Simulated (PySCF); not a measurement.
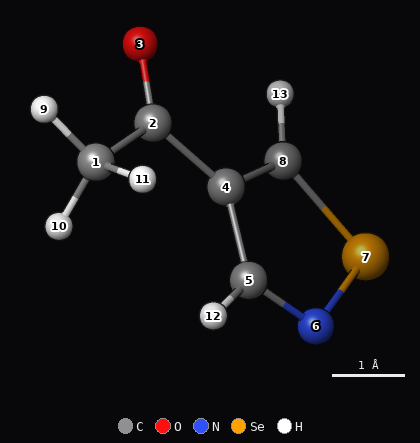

*The input geometry (ball-and-stick view, seen at a tilt; atoms are numbered from 1 in the order of the input).*

Spin–spin coupling calculation of C₅H₅NOSe

System: C₅H₅NOSe.
Method: OPBE/6-311G** indirect spin-spin coupling, non-relativistic, IEF-PCM tetrahydrofuran (PySCF 2.14.0).

The geometry comes from this level: GFN2-xTB. It belongs to a series of runs on one base structure; here: solvent tetrahydrofuran; OPBE/6-311G**; aux def2-qzvpp-jkfit. Figures and captions count atoms from 1; the log counts them from 0 in places.

### The input
```
{"job": {"kind": "j", "xc": "OPBE", "basis": "6-311G**", "solvent": "tetrahydrofuran", "scf": {"aux": "def2-qzvpp-jkfit"}}, "charge": 0, "multiplicity": 1}
C     -1.911313    -0.371873     0.087927
C     -0.878707     0.702377    -0.143237
O     -1.177181     1.851184    -0.379544
C      0.531085     0.271483    -0.063808
C      1.009897    -1.037182     0.219447
N      2.293371    -1.232766     0.253805
Se     3.178997     0.277235    -0.084056
C      1.579100     1.143806    -0.262358
H     -2.905702     0.057874    -0.000956
H     -1.792227    -1.166518    -0.645504
H     -1.789527    -0.796898     1.081939
H      0.374918    -1.887514     0.410310
H      1.482901     2.189279    -0.491694
```

The first line tells a small driver script what to run in PySCF; the rest is the geometry in Å.

Run on 1 CPU thread, shared host.

Launch command:
```bash
OMP_NUM_THREADS=1 python <driver script> task.json out
```

### What the program printed
```
final grid: 118176 points
cycle   1  E = -2725.4595706773  dE = -1.562e+00  |g| = 2.077e+00  |ddm| = 3.509e+00
cycle   2  E = -2722.7794818976  dE =  2.680e+00  |g| = 2.827e+00  |ddm| = 4.360e+00
cycle   3  E = -2724.5281528867  dE = -1.749e+00  |g| = 2.113e+00  |ddm| = 4.661e+00
cycle   4  E = -2725.4714676246  dE = -9.433e-01  |g| = 9.137e-01  |ddm| = 1.610e+00
cycle   5  E = -2725.4512755814  dE =  2.019e-02  |g| = 8.326e-01  |ddm| = 9.540e-01
cycle   6  E = -2725.6204955083  dE = -1.692e-01  |g| = 3.529e-01  |ddm| = 7.928e-01
cycle   7  E = -2725.6448435656  dE = -2.435e-02  |g| = 1.646e-01  |ddm| = 3.241e-01
cycle   8  E = -2725.6503495277  dE = -5.506e-03  |g| = 6.951e-02  |ddm| = 1.853e-01
cycle   9  E = -2725.6513328176  dE = -9.833e-04  |g| = 2.950e-02  |ddm| = 6.942e-02
cycle  10  E = -2725.6515108572  dE = -1.780e-04  |g| = 1.150e-02  |ddm| = 3.065e-02
cycle  11  E = -2725.6515477036  dE = -3.685e-05  |g| = 2.731e-03  |ddm| = 1.228e-02
cycle  12  E = -2725.6515487551  dE = -1.051e-06  |g| = 8.837e-04  |ddm| = 2.328e-03
cycle  13  E = -2725.6515489053  dE = -1.502e-07  |g| = 3.240e-04  |ddm| = 9.579e-04
cycle  14  E = -2725.6515489318  dE = -2.657e-08  |g| = 1.267e-04  |ddm| = 4.248e-04
cycle  15  E = -2725.6515489361  dE = -4.304e-09  |g| = 2.927e-05  |ddm| = 1.238e-04
cycle  16  E = -2725.6515489363  dE = -1.573e-10  |g| = 1.257e-05  |ddm| = 2.893e-05
converged SCF energy = -2725.6515489363

Indirect spin-spin couplings (Hz)
  i      j    bonds     total        FC       PSO       DSO        SD
  0 C    1 C    1     32.725    34.281    -1.829     0.274         -
  0 C    2 O    2      0.342    -1.510     1.816     0.036         -
  0 C    3 C    2     14.812    14.891    -0.134     0.055         -
  0 C    4 C    3     -0.463    -0.440    -0.091     0.068         -
  0 C    7 C    3      1.616     1.386     0.267    -0.037         -
  0 C    8 H    1    107.867   106.158     0.982     0.727         -
  0 C    9 H    1    103.263   101.362     1.142     0.760         -
  0 C   10 H    1    103.105   101.200     1.145     0.760         -
  0 C   11 H    4      0.323     0.213    -0.221     0.332         -
  1 C    2 O    1     40.853    24.750    16.207    -0.104         -
  1 C    3 C    1     48.663    50.503    -2.226     0.386         -
  1 C    4 C    2      5.784     5.664     0.047     0.073         -
  1 C    5 N    3      0.317     0.464    -0.105     0.014    -0.054
  1 C    7 C    2      2.860     2.467     0.312     0.081         -
  1 C    8 H    2     -6.792    -6.427    -0.382     0.017         -
  1 C    9 H    2     -5.822    -5.769    -0.152     0.100         -
  1 C   10 H    2     -5.869    -5.825    -0.144     0.100         -
  1 C   11 H    3      0.207     0.261    -0.216     0.161         -
  1 C   12 H    3      2.200     2.253    -0.169     0.117         -
  2 O    3 C    2     -0.536    -0.746     0.208     0.002         -
  2 O    4 C    3     -0.594     0.064    -0.695     0.037         -
  2 O    7 C    3     -0.638    -0.585    -0.021    -0.032         -
  2 O    8 H    3     -1.055    -1.746     0.687     0.004         -
  2 O    9 H    3     -0.493    -0.981     0.244     0.244         -
  2 O   10 H    3     -0.463    -0.939     0.234     0.241         -
  2 O   11 H    4      0.290     0.062     0.051     0.176         -
  2 O   12 H    4     -0.238    -0.188     0.129    -0.180         -
  3 C    4 C    1     46.772    50.701    -4.311     0.382         -
  3 C    5 N    2      3.704     3.186     0.335    -0.024     0.207
  3 C    7 C    1     60.537    66.231    -6.101     0.407         -
  3 C    8 H    3      3.987     4.007     0.279    -0.299         -
  3 C    9 H    3     -0.513    -0.544    -0.177     0.208         -
  3 C   10 H    3     -0.537    -0.566    -0.174     0.203         -
  3 C   11 H    2     11.663    12.211    -0.474    -0.075         -
  3 C   12 H    2      3.571     4.531    -0.882    -0.078         -
  4 C    5 N    1      8.360     3.488     5.778    -0.143    -0.762
  4 C    7 C    2      7.009     7.211    -0.294     0.092         -
  4 C    8 H    4      1.209     1.211     0.195    -0.197         -
  4 C    9 H    4      0.841     0.775    -0.296     0.362         -
  4 C   10 H    4      0.871     0.806    -0.294     0.360         -
  4 C   11 H    1    155.189   154.183    -0.252     1.259         -
  4 C   12 H    3      9.214     9.415     0.245    -0.446         -
  5 N    7 C    2     -0.193    -1.312     1.695    -0.002    -0.575
  5 N   11 H    2    -16.605   -17.587     0.947     0.031     0.004
  5 N   12 H    3      1.932     1.562     0.117     0.276    -0.024
  7 C    8 H    4      1.698     1.650     0.272    -0.224         -
  7 C   11 H    3      4.660     4.826     0.244    -0.410         -
  7 C   12 H    1    161.286   160.516    -0.654     1.424         -
  8 H    9 H    2    -12.397   -12.295     2.418    -2.519         -
  8 H   10 H    2    -12.583   -12.485     2.410    -2.509         -
  9 H   10 H    2    -16.664   -16.643     2.329    -2.351         -
  9 H   11 H    5      0.436    -0.028    -1.595     2.059         -
 10 H   11 H    5      0.441    -0.024    -1.602     2.067         -
 11 H   12 H    4     -0.323     0.065     1.654    -2.042         -
```

### Key numbers

| quantity | value |
| --- | --- |
| outcome | converged |
| total energy | −2725.651549 hartree |
| HOMO | −5.73 eV |
| LUMO | −2.54 eV |
| dipole moment | 1.00 D |
| wall time | 27 s |
| peak memory | 0.87 GiB |

### Remarks

Settings chosen away from the usual ones: solvent tetrahydrofuran; OPBE/6-311G**; aux def2-qzvpp-jkfit. Spin–orbit coupling is left out, which matters for the heavy atoms.

Hardware used: one thread of Arm Neoverse V1. The machine was shared with other jobs.
